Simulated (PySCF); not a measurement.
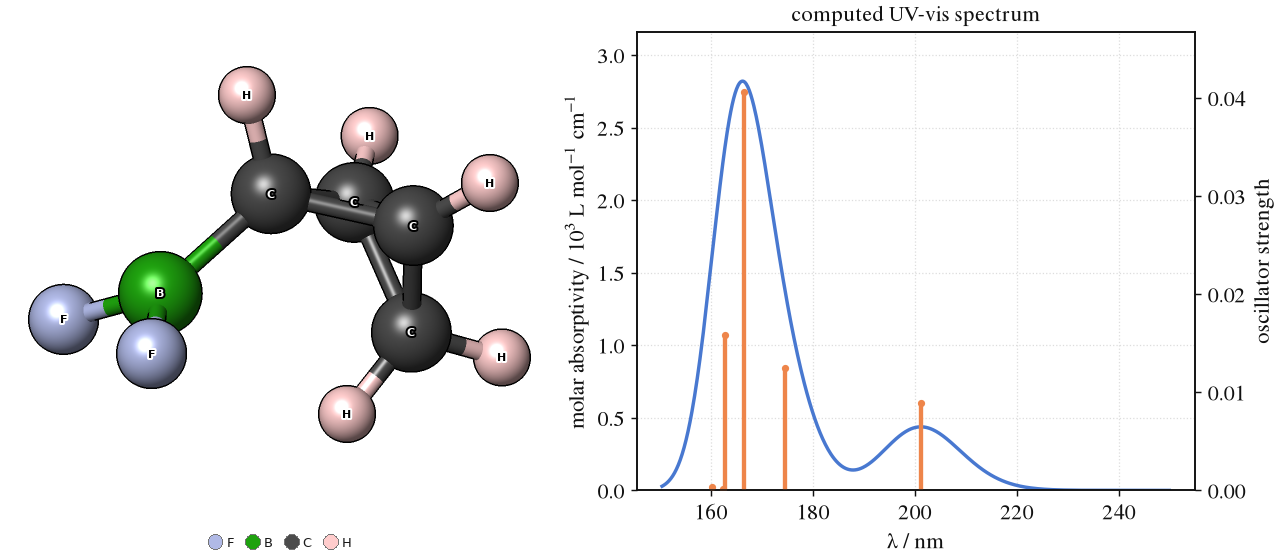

Computed absorption of C₄H₅BF₂, SMILES FB(F)[C@@H]1[C@@H]2C[C@@H]21. Vertical TDDFT excitations, PBE0/def2-SVPD, PySCF 2.14.0, at a GFN2-xTB geometry (no frequency check), gas phase. The lowest 6 singlet states are shown; each is broadened by a Gaussian of 1/e half-width 0.33 eV. Sticks give oscillator strengths (right axis).

Does any vertical transition fall in the visible?

Answer. No singlet lies below 3.1 eV (beyond 400 nm), so at this level no vertical transition falls in the visible.

Where is the lowest singlet, and is it bright?

Answer. S1 lies at 6.16 eV (201 nm) with f = 0.009, mainly HOMO → LUMO (99 %); it is weak.

Which of the computed transitions is the brightest, and what character does the calculation give it?

Answer. S3 at 7.44 eV (167 nm), f = 0.041, mainly HOMO → LUMO+2 (93 %).

Known limits of this run: states above the negative HOMO energy depend on the basis; the tight-binding geometry is rougher than a DFT one and adds to the error; one conformer of a flexible molecule; core orbitals are frozen in the response.

The TDDFT PBE0/def2-SVPD run behind this (12 atoms in its input) needed 23 s of wall time on one thread of Intel Xeon Platinum 8259CL, with a peak memory of 0.76 GiB. The host was shared with other jobs, which can slow a run.
